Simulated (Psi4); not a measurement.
# CH$_{4}$F$_{2}$OSi: frequency calculation

- system: CH$_{4}$F$_{2}$OSi
- method: BP86/STO-3G, RKS (Psi4 1.11)

The geometry was optimised with BP86/STO-3G (4 decimals).

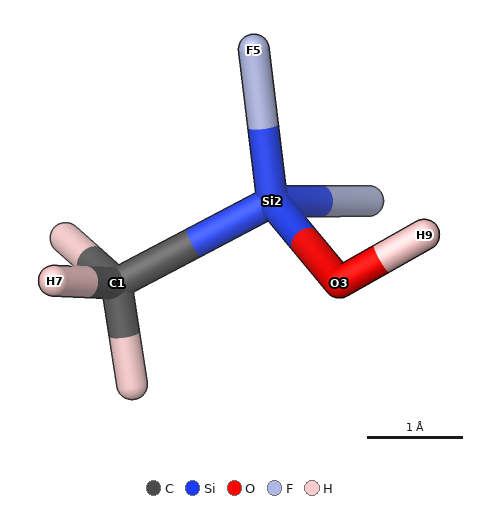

The structure (stick view, seen at a tilt; atoms are numbered from 1 in the order of the input).

**The input (run.py)**
```python
import numpy as np
from ase.calculators.psi4 import Psi4
from ase.io import read
from ase.vibrations import Vibrations

mol = read('ch4f2osi.sdf')
calc = Psi4(atoms=mol, method='bp86', basis='STO-3G', memory='1600MB', num_threads=1, charge=0, multiplicity=1, label='psi4-calc')
mol.calc = calc

vib = Vibrations(mol, delta=0.02)
vib.run()
vib.summary()
```

**File ch4f2osi.sdf**
```

     RDKit          3D

  9  8  0  0  0  0  0  0  0  0999 V2000
   -1.2444    0.3549   -0.1718 C   0  0  0  0  0  0  0  0  0  0  0  0
    0.5792   -0.1279   -0.2101 Si  0  0  0  0  0  4  0  0  0  0  0  0
    1.0112   -0.4769    1.4222 O   0  0  0  0  0  0  0  0  0  0  0  0
    0.8690   -1.4280   -1.1873 F   0  0  0  0  0  0  0  0  0  0  0  0
    1.5370    1.0664   -0.8307 F   0  0  0  0  0  0  0  0  0  0  0  0
   -1.8600   -0.4693    0.2285 H   0  0  0  0  0  0  0  0  0  0  0  0
   -1.4032    1.2361    0.4738 H   0  0  0  0  0  0  0  0  0  0  0  0
   -1.6197    0.6005   -1.1803 H   0  0  0  0  0  0  0  0  0  0  0  0
    2.0124   -0.7351    1.3556 H   0  0  0  0  0  0  0  0  0  0  0  0
  2  1  1  0
  3  2  1  0
  4  2  1  0
  5  2  1  0
  6  1  1  0
  7  1  1  0
  8  1  1  0
  9  3  1  0
M  END
$$$$
```

Run on 1 thread of AMD EPYC (Zen 3), 192 GiB of memory available, shared host.

Launch command:
```bash
python run.py
```

**The program's output**
```
gradient() will perform analytic gradient computation.

   => Loading Basis Set <=

    Name: STO-3G
    Role: ORBITAL
    Keyword: BASIS

         ---------------------------------------------------------
                                   SCF
                              RKS Reference
                        1 Threads,   1525 MiB Core
         ---------------------------------------------------------

  ==> Geometry <==

    Molecular point group: c1
    Full point group: C1

    Geometry (in Angstrom), charge = 0, multiplicity = 1:

       Center              X                  Y                   Z               Mass
    ------------   -----------------  -----------------  -----------------  -----------------
         C           -1.859325734526     0.489390880921     0.059075006350    12.000000000000
         SI          -0.035725734526     0.006590880921     0.020775006350    27.976926534650
         O            0.396274265474    -0.342409119079     1.653075006350    15.994914619570
         F            0.254074265474    -1.293509119079    -0.956424993650    18.998403162730
         F            0.922074265474     1.200890880921    -0.599824993650    18.998403162730
         H           -2.474925734526    -0.334809119079     0.459375006350     1.007825032230
         H           -2.018125734526     1.370590880921     0.704675006350     1.007825032230
         H           -2.234625734526     0.734990880921    -0.949424993650     1.007825032230
         H            1.397474265474    -0.600609119079     1.606475006350     1.007825032230

  Running in c1 symmetry.

  Rotational constants: A =      0.12346  B =      0.11441  C =      0.11121 [cm^-1]
  Rotational constants: A =   3701.17299  B =   3429.85902  C =   3333.89115 [MHz]
  Nuclear repulsion =  253.243233871747293

  Charge       = 0
  Multiplicity = 1
  Electrons    = 50
  Nalpha       = 25
  Nbeta        = 25

  ==> Algorithm <==

  SCF Algorithm Type is DF.
  DIIS enabled.
  MOM disabled.
  Fractional occupation disabled.
  Guess Type is SAD.
  Energy threshold   = 1.00e-08
  Density threshold  = 1.00e-08
  Integral threshold = 1.00e-12

  ==> Primary Basis <==

  Basis Set: STO-3G
    Blend: STO-3G
    Number of shells: 21
    Number of basis functions: 33
    Number of Cartesian functions: 33
    Spherical Harmonics?: true
    Max angular momentum: 1

  ==> DFT Potential <==

   => LibXC <=

    Version 7.1.2

   => Composite Functional: BP86 <=

    BP86 GGA Exchange-Correlation Functional

    Deriv               =              1
    GGA                 =           TRUE
    Meta                =          FALSE

    Exchange Hybrid     =          FALSE
    MP2 Hybrid          =          FALSE

   => Exchange Functionals <=

    1.0000     XC_GGA_X_B88

   => Correlation Functionals <=

    1.0000     XC_GGA_C_P86

   => LibXC Density Thresholds  <==

    XC_GGA_C_P86:  1.00E-15
    XC_GGA_X_B88:  1.00E-15

   => Molecular Quadrature <=

    Radial Scheme          =       TREUTLER
    Pruning Scheme         =           NONE
    Nuclear Scheme         =       TREUTLER

    Blocking Scheme        =         OCTREE
    BS radius alpha        =              1
    Pruning alpha          =              1
    Radial Points          =             75
    Spherical Points       =            302
    Total Points           =         192116
    Total Blocks           =           1482
    Max Points             =            256
    Max Functions          =             31
    Weights Tolerance      =       1.00E-15

   => Loading Basis Set <=

    Name: (STO-3G AUX)
    Role: JKFIT
    Keyword: DF_BASIS_SCF

  ==> Integral Setup <==

  DFHelper Memory: AOs need 0.006 GiB; user supplied 0.970 GiB.
  SCF_SUBTYPE=INCORE selected. In-core MEM_DF algorithm will be used.
  Using in-core AOs.

  ==> MemDFJK: Density-Fitted J/K Matrices <==

    J tasked:                   Yes
    K tasked:                    No
    wK tasked:                   No
    Memory [MiB]:               992
    Algorithm:                 Core
    Schwarz Cutoff:           1E-12
    Mask sparsity (%):       1.8365
    Fitting Condition:        1E-10

   => Auxiliary Basis Set <=

  Basis Set: (STO-3G AUX)
    Blend: DEF2-UNIVERSAL-JKFIT
    Number of shells: 162
    Number of basis functions: 506
    Number of Cartesian functions: 603
    Spherical Harmonics?: true
    Max angular momentum: 4

  Cached 100.0% of DFT collocation blocks in 0.148 [GiB].

  Minimum eigenvalue in the overlap matrix is 2.3901361632E-01.
  Reciprocal condition number of the overlap matrix is 1.0546471411E-01.
    Using symmetric orthogonalization.

  ==> Pre-Iterations <==

  SCF Guess: Superposition of Atomic Densities via on-the-fly atomic UHF (no occupation information).

   -------------------------
    Irrep   Nso     Nmo
   -------------------------
     A         33      33
   -------------------------
    Total      33      33
   -------------------------

  ==> Iterations <==

                           Total Energy        Delta E     RMS |[F,P]|

   @DF-RKS iter SAD:  -595.36758501968723   -5.95368e+02   0.00000e+00
   @DF-RKS iter   1:  -597.09526811571868   -1.72768e+00   1.09812e-02 DIIS/ADIIS
   @DF-RKS iter   2:  -596.99557156041396    9.96966e-02   1.63757e-02 DIIS/ADIIS
   @DF-RKS iter   3:  -597.19402742727323   -1.98456e-01   2.51157e-03 DIIS/ADIIS
   @DF-RKS iter   4:  -597.19847461171526   -4.44718e-03   8.49859e-04 DIIS/ADIIS
   @DF-RKS iter   5:  -597.19899950580623   -5.24894e-04   2.45308e-04 DIIS/ADIIS
   @DF-RKS iter   6:  -597.19904330917689   -4.38034e-05   2.77065e-05 DIIS
   @DF-RKS iter   7:  -597.19904403798341   -7.28807e-07   2.94892e-06 DIIS
   @DF-RKS iter   8:  -597.19904404499493   -7.01152e-09   4.47693e-07 DIIS
   @DF-RKS iter   9:  -597.19904404519764   -2.02704e-10   1.08411e-07 DIIS
   @DF-RKS iter  10:  -597.19904404520685   -9.20863e-12   5.05489e-08 DIIS
   @DF-RKS iter  11:  -597.19904404520832   -1.47793e-12   1.55480e-09 DIIS
  Energy and wave function converged.

  ==> Post-Iterations <==

   Electrons on quadrature grid:
      Ntotal   =   49.9999834244 ; deviation = -1.658e-05

    Orbital Energies [Eh]
    ---------------------

    Doubly Occupied:

       1A    -64.761399     2A    -23.891174     3A    -23.890952
       4A    -18.464412     5A     -9.690548     6A     -4.916207
       7A     -3.277612     8A     -3.277550     9A     -3.276026
      10A     -0.949744    11A     -0.925703    12A     -0.814082
      13A     -0.589277    14A     -0.385119    15A     -0.326030
      16A     -0.318845    17A     -0.292914    18A     -0.251918
      19A     -0.232335    20A     -0.184538    21A     -0.121915
      22A     -0.116980    23A     -0.114455    24A     -0.113887
      25A     -0.090823

    Virtual:

      26A      0.173350    27A      0.248001    28A      0.259900
      29A      0.315161    30A      0.337739    31A      0.415416
      32A      0.423077    33A      0.430945

    Final Occupation by Irrep:
              A
    DOCC [    25 ]
    NA   [    25 ]
    NB   [    25 ]

  @DF-RKS Final Energy:  -597.19904404520832

   => Energetics <=

    Nuclear Repulsion Energy =            253.2432338717472931
    One-Electron Energy =               -1337.0771840120573870
    Two-Electron Energy =                 544.4441239089684359
    DFT Exchange-Correlation Energy =     -57.8092178138665176
    Empirical Dispersion Energy =           0.0000000000000000
    VV10 Nonlocal Energy =                  0.0000000000000000
    Total Energy =                       -597.1990440452083249

Computation Completed

Properties will be evaluated at   0.000000,   0.000000,   0.000000 [a0]

Properties computed using the SCF density matrix

 Multipole Moments:

 ------------------------------------------------------------------------------------
     Multipole            Electronic (a.u.)      Nuclear  (a.u.)        Total (a.u.)
 ------------------------------------------------------------------------------------

 L = 1.  Multiply by 2.5417464519 to convert [e a0] to [Debye]
 Dipole X            :          6.2054517           -6.1053021            0.1001497
 Dipole Y            :         -1.1984942            1.1828628           -0.0156314
 Dipole Z            :         -3.2521271            3.1837167           -0.0684104
 Magnitude           :                                                    0.1222877

 ------------------------------------------------------------------------------------

	total time  =          4 seconds =       0.07 minutes

         ------------------------------------------------------------
                                   SCF GRAD
         ------------------------------------------------------------

  ==> Geometry <==

    Molecular point group: c1
    Full point group: C1

    Geometry (in Angstrom), charge = 0, multiplicity = 1:

       Center              X                  Y                   Z               Mass
    ------------   -----------------  -----------------  -----------------  -----------------
         C           -1.859325734526     0.489390880921     0.059075006350    12.000000000000
         SI          -0.035725734526     0.006590880921     0.020775006350    27.976926534650
         O            0.396274265474    -0.342409119079     1.653075006350    15.994914619570
         F            0.254074265474    -1.293509119079    -0.956424993650    18.998403162730
         F            0.922074265474     1.200890880921    -0.599824993650    18.998403162730
         H           -2.474925734526    -0.334809119079     0.459375006350     1.007825032230
         H           -2.018125734526     1.370590880921     0.704675006350     1.007825032230
         H           -2.234625734526     0.734990880921    -0.949424993650     1.007825032230
         H            1.397474265474    -0.600609119079     1.606475006350     1.007825032230

  Nuclear repulsion =  253.243233871747321

  ==> Basis Set <==

  Basis Set: STO-3G
    Blend: STO-3G
    Number of shells: 21
    Number of basis functions: 33
    Number of Cartesian functions: 33
    Spherical Harmonics?: true
    Max angular momentum: 1

  ==> DFJKGrad: Density-Fitted SCF Gradients <==

    Gradient:                    1
    J tasked:                  Yes
    K tasked:                   No
    wK tasked:                  No
    Integrals threads:           1
    Memory [MiB]:             1144
    Schwarz Cutoff:          1E-12
    Fitting Condition:       1E-10

   => Auxiliary Basis Set <=

  Basis Set: (STO-3G AUX)
    Blend: DEF2-UNIVERSAL-JKFIT
    Number of shells: 162
    Number of basis functions: 506
    Number of Cartesian functions: 603
    Spherical Harmonics?: true
    Max angular momentum: 4

  ==> DFT Potential <==

   => LibXC <=

    Version 7.1.2

   => Composite Functional: BP86 <=

    BP86 GGA Exchange-Correlation Functional

    Deriv               =              1
    GGA                 =           TRUE
    Meta                =          FALSE

    Exchange Hybrid     =          FALSE
    MP2 Hybrid          =          FALSE

   => Exchange Functionals <=

    1.0000     XC_GGA_X_B88

   => Correlation Functionals <=

    1.0000     XC_GGA_C_P86

   => LibXC Density Thresholds  <==

    XC_GGA_C_P86:  1.00E-15
    XC_GGA_X_B88:  1.00E-15

   => Molecular Quadrature <=

    Radial Scheme          =       TREUTLER
    Pruning Scheme         =           NONE
    Nuclear Scheme         =       TREUTLER

    Blocking Scheme        =         OCTREE
    BS radius alpha        =              1
    Pruning alpha          =              1
    Radial Points          =             75
    Spherical Points       =            302
    Total Points           =         192116
    Total Blocks           =           1482
    Max Points             =            256
    Max Functions          =             31
    Weights Tolerance      =       1.00E-15

  -Total Gradient:
     Atom            X                  Y                   Z
    ------   -----------------  -----------------  -----------------
       1       -0.000252755769     0.000081505181    -0.000109048896
       2       -0.001928194293     0.000628861539    -0.000490502813
       3        0.001743835572    -0.000401339203    -0.000560942407
       4        0.000464898939     0.000411506076    -0.000187423884
       5        0.000170553389    -0.000568023582    -0.000299276364
       6        0.000192278604    -0.000167316125     0.000152823636
       7        0.000240358471     0.000010945916     0.000181167686
       8        0.000260874934    -0.000050993041    -0.000110810054
       9       -0.000576537714    -0.000116513752     0.001983760239

	total time  =          1 seconds =       0.02 minutes
```

**Standard output**
```
---------------------
  #    meV     cm^-1
---------------------
  0    3.8i     30.9i
  1    2.8i     22.9i
  2    2.1i     17.3i
  3    2.0i     16.1i
  4    1.2       9.8
  5    2.3      18.6
  6    5.2      42.3
  7   20.0     161.0
  8   27.8     223.9
  9   34.7     279.5
 10   35.0     282.3
 11   36.1     291.4
 12   37.5     302.7
 13   80.9     652.3
 14  100.8     812.7
 15  105.6     851.6
 16  107.3     865.6
 17  121.5     979.6
 18  121.9     983.0
 19  147.6    1190.7
 20  181.7    1465.5
 21  204.6    1650.5
 22  204.8    1652.0
 23  401.4    3237.7
 24  422.0    3404.0
 25  422.4    3406.9
 26  443.1    3574.2
---------------------
Zero-point energy: 1.633 eV
```

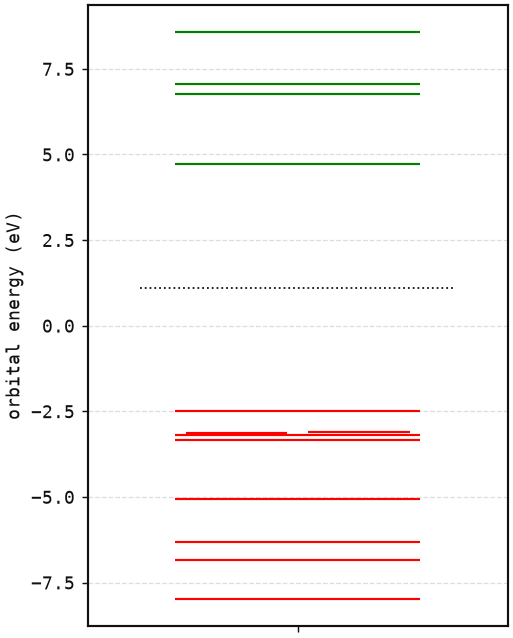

Orbital energies near the frontier; the dotted line parts filled from empty levels, and levels within 0.02 eV of each other stand side by side. Highest filled −2.49 eV, lowest empty 4.71 eV, 7.20 eV apart.

**Results in brief**

```json
{"quantity": "outcome", "value": "converged"}
{"quantity": "total energy", "value": "−597.199082 hartree"}
{"quantity": "basis functions", "value": "33"}
{"quantity": "HOMO", "value": "−2.49 eV"}
{"quantity": "LUMO", "value": "4.71 eV"}
{"quantity": "dipole moment", "value": "0.32 D"}
{"quantity": "wall time", "value": "4.7 min"}
{"quantity": "peak memory", "value": "1.6 GiB"}
```
